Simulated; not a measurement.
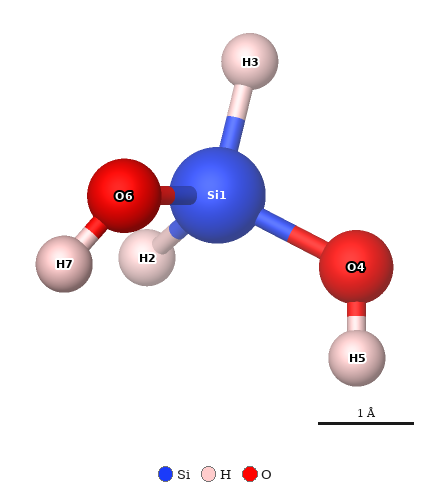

*The structure as given in the input (ball-and-stick view, seen at a tilt; atoms are numbered from 1 in the order of the input).*

## Run report: SiH4O2, nudged elastic band (part 1 of 2)

- system: SiH4O2
- method: RKS B3LYP-D4/def2-SVP

The run did not end well. One setting was made poor on purpose. It belongs to a series of runs on one base structure; here: band between the two ends.

Log
```
Engine: dft, aarch64-unknown-linux-gnu
Functional definition: B3LYP
  parameter a0 = 0.2
  parameter ax = 0.72
  parameter ac = 0.81
  exchange = (1 - a0 - ax)*slater_x + ax*b88_x + a0*exact_x
  correlation = (1 - ac)*vwn_rpa_c + ac*lyp_c
670 factors; integrals over basis functions are off by at most 2.4e-4 eV
mean field evaluation 1: about -12026.1605 eV, gradient 6.7e1 eV
mean field evaluation 2: about -12011.9742 eV, gradient 1.1e2 eV
mean field evaluation 4: about -12033.7453 eV, gradient 1.1e0 eV
mean field evaluation 8: about -12033.7481 eV, gradient 2.9e-2 eV
mean field -12033.74806508 eV, -442.2320846243 hartree, gradient 4.9e-5 eV, S^2 0.000000; 0 other end points of the search recorded, 0 dependent functions left out
the calculation of the forces begins
reference -12033.74826914 eV, -442.2320921235 hartree; 17, 17 occupied and 49, 49 virtual orbitals, 670 factors
667 factors; integrals over basis functions are off by at most 4.4e-4 eV
mean field evaluation 16: about -12032.2962 eV, gradient 6.7e0 eV
mean field -12032.42597782 eV, -442.1834988138 hartree, gradient 1.2e-5 eV, S^2 0.000000; 0 other end points of the search recorded, 0 dependent functions left out
[... from here on the field's lines of each further geometry are left out, up to the last ...]
NEB iter   1: max|band force component| = 3.630e2 eV/Å  barrier→ = 73.8743 eV  barrier← = 72.5449 eV  Δτ_max = 0.1945 Å  (91 SCF iters)
NEB iter   2: max|band force component| = 5.512e1 eV/Å  barrier→ = 22.9257 eV  barrier← = 21.5963 eV  Δτ_max = 0.2000 Å  (59 SCF iters)
NEB iter   3: max|band force component| = 3.837e1 eV/Å  barrier→ = 13.9196 eV  barrier← = 12.5903 eV  Δτ_max = 0.1964 Å  (56 SCF iters)
NEB iter   4: max|band force component| = 1.976e1 eV/Å  barrier→ = 8.3933 eV  barrier← = 7.0639 eV  Δτ_max = 0.1833 Å  (57 SCF iters)
NEB iter   5: max|band force component| = 1.550e1 eV/Å  barrier→ = 5.3078 eV  barrier← = 3.9784 eV  Δτ_max = 0.2000 Å  (61 SCF iters)
NEB iter   6: max|band force component| = 7.892e0 eV/Å  barrier→ = 4.7042 eV  barrier← = 3.3748 eV  Δτ_max = 0.1895 Å  (63 SCF iters)
NEB iter   7: max|band force component| = 5.873e0 eV/Å  barrier→ = 4.1796 eV  barrier← = 2.8503 eV  Δτ_max = 0.2000 Å  (58 SCF iters)
NEB iter   8: max|band force component| = 5.806e0 eV/Å  barrier→ = 3.5546 eV  barrier← = 2.2252 eV  Δτ_max = 0.2000 Å  (53 SCF iters)
NEB iter   9: max|band force component| = 6.186e0 eV/Å  barrier→ = 3.3536 eV  barrier← = 2.0242 eV  Δτ_max = 0.1022 Å  (56 SCF iters)
NEB iter  10: max|band force component| = 5.704e0 eV/Å  barrier→ = 2.8426 eV  barrier← = 1.5132 eV  Δτ_max = 0.0975 Å  (56 SCF iters)
NEB iter  11: max|band force component| = 3.729e0 eV/Å  barrier→ = 2.2341 eV  barrier← = 0.9047 eV  Δτ_max = 0.1024 Å  (55 SCF iters)
NEB iter  12: max|band force component| = 1.972e0 eV/Å  barrier→ = 2.1733 eV  barrier← = 0.8439 eV  Δτ_max = 0.1950 Å  (54 SCF iters)
NEB iter  13: max|band force component| = 8.124e-1 eV/Å  barrier→ = 2.5072 eV  barrier← = 1.1778 eV  Δτ_max = 0.2000 Å  (57 SCF iters)
NEB iter  14: max|band force component| = 1.075e0 eV/Å  barrier→ = 3.1871 eV  barrier← = 1.8578 eV  Δτ_max = 0.0997 Å  (56 SCF iters)
NEB iter  15: max|band force component| = 7.007e-1 eV/Å  barrier→ = 3.1314 eV  barrier← = 1.8020 eV  Δτ_max = 0.1908 Å  (56 SCF iters)
NEB iter  16: max|band force component| = 9.323e-1 eV/Å  barrier→ = 2.8969 eV  barrier← = 1.5676 eV  Δτ_max = 0.1006 Å  (57 SCF iters)
NEB iter  17: max|band force component| = 6.214e-1 eV/Å  barrier→ = 2.9086 eV  barrier← = 1.5792 eV  Δτ_max = 0.1013 Å  (56 SCF iters)
NEB iter  18: max|band force component| = 5.617e-1 eV/Å  barrier→ = 2.8797 eV  barrier← = 1.5503 eV  Δτ_max = 0.1966 Å  (55 SCF iters)
NEB iter  19: max|band force component| = 7.633e-1 eV/Å  barrier→ = 2.9760 eV  barrier← = 1.6467 eV  Δτ_max = 0.1019 Å  (51 SCF iters)
NEB iter  20: max|band force component| = 9.134e-1 eV/Å  barrier→ = 2.9957 eV  barrier← = 1.6663 eV  Δτ_max = 0.0998 Å  (50 SCF iters)
NEB iter  21: max|band force component| = 1.195e0 eV/Å  barrier→ = 2.9625 eV  barrier← = 1.6331 eV  Δτ_max = 0.1969 Å  (51 SCF iters)
NEB iter  22: max|band force component| = 1.419e0 eV/Å  barrier→ = 2.9310 eV  barrier← = 1.6016 eV  Δτ_max = 0.1953 Å  (56 SCF iters)
NEB iter  23: max|band force component| = 1.536e0 eV/Å  barrier→ = 2.8650 eV  barrier← = 1.5356 eV  Δτ_max = 0.1951 Å  (56 SCF iters)
NEB iter  24: max|band force component| = 1.583e0 eV/Å  barrier→ = 2.9663 eV  barrier← = 1.6369 eV  Δτ_max = 0.1910 Å  (56 SCF iters)
NEB iter  25: max|band force component| = 1.407e0 eV/Å  barrier→ = 3.4292 eV  barrier← = 2.0998 eV  Δτ_max = 0.1673 Å  (56 SCF iters)
NEB iter  26: max|band force component| = 9.209e-1 eV/Å  barrier→ = 4.6208 eV  barrier← = 3.2914 eV  Δτ_max = 0.1691 Å  (56 SCF iters)
NEB iter  27: max|band force component| = 1.407e0 eV/Å  barrier→ = 5.5214 eV  barrier← = 4.1921 eV  Δτ_max = 0.0865 Å  (56 SCF iters)
NEB iter  28: max|band force component| = 1.601e0 eV/Å  barrier→ = 5.6852 eV  barrier← = 4.3558 eV  Δτ_max = 0.1705 Å  (58 SCF iters)
NEB iter  29: max|band force component| = 1.422e0 eV/Å  barrier→ = 6.0829 eV  barrier← = 4.7536 eV  Δτ_max = 0.1877 Å  (59 SCF iters)
NEB iter  30: max|band force component| = 1.737e0 eV/Å  barrier→ = 6.3369 eV  barrier← = 5.0075 eV  Δτ_max = 0.1016 Å  (64 SCF iters)
NEB iter  31: max|band force component| = 2.632e0 eV/Å  barrier→ = 6.0189 eV  barrier← = 4.6895 eV  Δτ_max = 0.0506 Å  (61 SCF iters)
NEB iter  32: max|band force component| = 3.178e0 eV/Å  barrier→ = 5.7433 eV  barrier← = 4.4139 eV  Δτ_max = 0.0253 Å  (57 SCF iters)
NEB iter  33: max|band force component| = 3.359e0 eV/Å  barrier→ = 5.5129 eV  barrier← = 4.1835 eV  Δτ_max = 0.0252 Å  (55 SCF iters)
NEB iter  34: max|band force component| = 3.280e0 eV/Å  barrier→ = 5.2954 eV  barrier← = 3.9661 eV  Δτ_max = 0.0508 Å  (55 SCF iters)
NEB iter  35: max|band force component| = 2.878e0 eV/Å  barrier→ = 4.8882 eV  barrier← = 3.5588 eV  Δτ_max = 0.1020 Å  (54 SCF iters)
NEB iter  36: max|band force component| = 2.737e0 eV/Å  barrier→ = 4.0448 eV  barrier← = 2.7154 eV  Δτ_max = 0.1897 Å  (59 SCF iters)
NEB iter  37: max|band force component| = 1.921e0 eV/Å  barrier→ = 3.0459 eV  barrier← = 1.7165 eV  Δτ_max = 0.1948 Å  (54 SCF iters)
NEB iter  38: max|band force component| = 2.278e0 eV/Å  barrier→ = 1.9772 eV  barrier← = 0.6479 eV  Δτ_max = 0.1990 Å  (52 SCF iters)
NEB iter  39: max|band force component| = 2.265e0 eV/Å  barrier→ = 1.7654 eV  barrier← = 0.4361 eV  Δτ_max = 0.1843 Å  (54 SCF iters)
NEB iter  40: max|band force component| = 1.921e0 eV/Å  barrier→ = 1.7854 eV  barrier← = 0.4561 eV  Δτ_max = 0.1801 Å  (52 SCF iters)
NEB iter  41: max|band force component| = 1.254e0 eV/Å  barrier→ = 2.0849 eV  barrier← = 0.7555 eV  Δτ_max = 0.1931 Å  (54 SCF iters)
NEB iter  42: max|band force component| = 5.821e-1 eV/Å  barrier→ = 2.4906 eV  barrier← = 1.1613 eV  Δτ_max = 0.1891 Å  (55 SCF iters)
NEB iter  43: max|band force component| = 3.427e0 eV/Å  barrier→ = 2.5734 eV  barrier← = 1.2440 eV  CI = image 1  Δτ_max = 0.2000 Å  (52 SCF iters)
NEB iter  44: max|band force component| = 1.075e0 eV/Å  barrier→ = 1.3758 eV  barrier← = 0.0464 eV  CI = image 2  Δτ_max = 0.1939 Å  (55 SCF iters)
NEB iter  45: max|band force component| = 2.970e0 eV/Å  barrier→ = 2.2530 eV  barrier← = 0.9236 eV  CI = image 1  Δτ_max = 0.1026 Å  (55 SCF iters)
NEB iter  46: max|band force component| = 2.599e0 eV/Å  barrier→ = 1.5627 eV  barrier← = 0.2333 eV  CI = image 1  Δτ_max = 0.1991 Å  (54 SCF iters)
NEB iter  47: max|band force component| = 1.424e0 eV/Å  barrier→ = 1.3845 eV  barrier← = 0.0551 eV  CI = image 2  Δτ_max = 0.1971 Å  (56 SCF iters)
NEB iter  48: max|band force component| = 1.977e0 eV/Å  barrier→ = 1.7233 eV  barrier← = 0.3939 eV  CI = image 1  Δτ_max = 0.1960 Å  (54 SCF iters)
NEB iter  49: max|band force component| = 1.739e0 eV/Å  barrier→ = 1.3736 eV  barrier← = 0.0443 eV  CI = image 2  Δτ_max = 0.2000 Å  (56 SCF iters)
NEB iter  50: max|band force component| = 2.913e0 eV/Å  barrier→ = 1.8345 eV  barrier← = 0.5051 eV  CI = image 1  Δτ_max = 0.1897 Å  (55 SCF iters)
NEB iter  51: max|band force component| = 2.232e0 eV/Å  barrier→ = 1.3756 eV  barrier← = 0.0462 eV  CI = image 2  Δτ_max = 0.1974 Å  (52 SCF iters)
NEB iter  52: max|band force component| = 2.234e0 eV/Å  barrier→ = 2.2536 eV  barrier← = 0.9242 eV  CI = image 1  Δτ_max = 0.2000 Å  (55 SCF iters)
NEB iter  53: max|band force component| = 2.849e0 eV/Å  barrier→ = 1.3863 eV  barrier← = 0.0569 eV  CI = image 2  Δτ_max = 0.2000 Å  (50 SCF iters)
NEB iter  54: max|band force component| = 2.347e0 eV/Å  barrier→ = 2.0815 eV  barrier← = 0.7521 eV  CI = image 1  Δτ_max = 0.2000 Å  (55 SCF iters)
NEB iter  55: max|band force component| = 3.123e0 eV/Å  barrier→ = 1.3896 eV  barrier← = 0.0602 eV  CI = image 2  Δτ_max = 0.2000 Å  (54 SCF iters)
NEB iter  56: max|band force component| = 2.825e0 eV/Å  barrier→ = 2.3673 eV  barrier← = 1.0379 eV  CI = image 1  Δτ_max = 0.2000 Å  (56 SCF iters)
NEB iter  57: max|band force component| = 3.568e0 eV/Å  barrier→ = 1.3835 eV  barrier← = 0.0541 eV  CI = image 2  Δτ_max = 0.1900 Å  (55 SCF iters)
NEB iter  58: max|band force component| = 3.838e0 eV/Å  barrier→ = 2.4868 eV  barrier← = 1.1575 eV  CI = image 1  Δτ_max = 0.2000 Å  (54 SCF iters)
NEB iter  59: max|band force component| = 4.935e0 eV/Å  barrier→ = 1.3810 eV  barrier← = 0.0516 eV  CI = image 2  Δτ_max = 0.1952 Å  (54 SCF iters)
the calculation of the forces begins
reference -12031.82949688 eV, -442.1615785435 hartree; 17, 17 occupied and 49, 49 virtual orbitals, 670 factors
these checks for a lower state are left out or cut short: starts, cluster_reference, orbital_swaps, neighbouring_geometries, increment
671 factors; integrals over basis functions are off by at most 4.4e-4 eV
mean field -12032.37304039 eV, -442.1815533989 hartree, gradient 2.1e-5 eV, S^2 0.000000; 0 other end points of the search recorded, 0 dependent functions left out
the calculation of the forces begins
reference -12032.37326259 eV, -442.1815615647 hartree; 17, 17 occupied and 49, 49 virtual orbitals, 671 factors
NEB iter  60: max|band force component| = 2.600e0 eV/Å  barrier→ = 1.9212 eV  barrier← = 0.5919 eV  CI = image 1  Δτ_max = 0.2000 Å  (56 SCF iters)
```

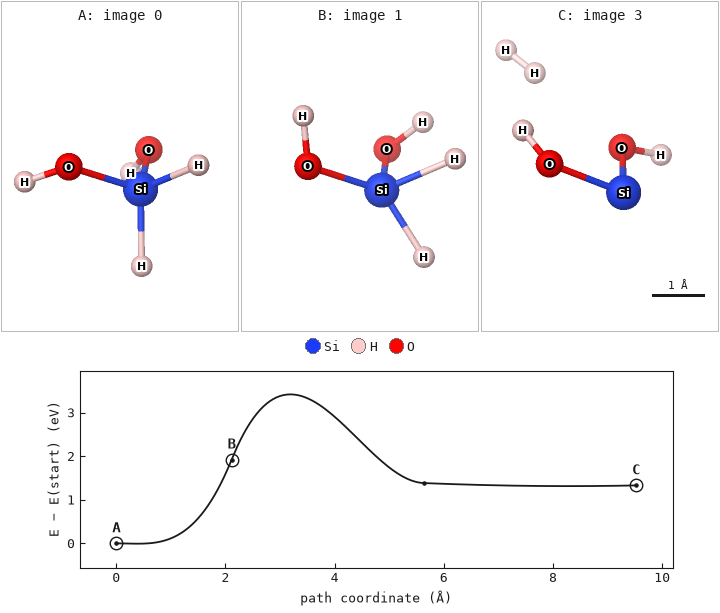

*Images of the last band (counted from 0; ball-and-stick, seen at a tilt) above the energy along the path; the line is a cubic interpolation that uses the forces.*

The highest image is number 1, 1.921 eV above the start and 0.592 eV above the end (the climbing image); the end lies 1.329 eV above the start. The path is 9.52 Å long. The band had not converged after 60 iterations.

Timing: the B3LYP-D4/def2-SVP path search behind this (7 atoms in its input) lasted 3.6 min of wall time on one thread of Arm Neoverse V1, with a peak memory of 0.12 GiB. The command was `dft run input.yaml --threads 1 --pin off --max-ram 2048MiB --backend cpu --events-out ev --progress --plain --runs-dir out`. The host was shared with other jobs. The program was a development build.
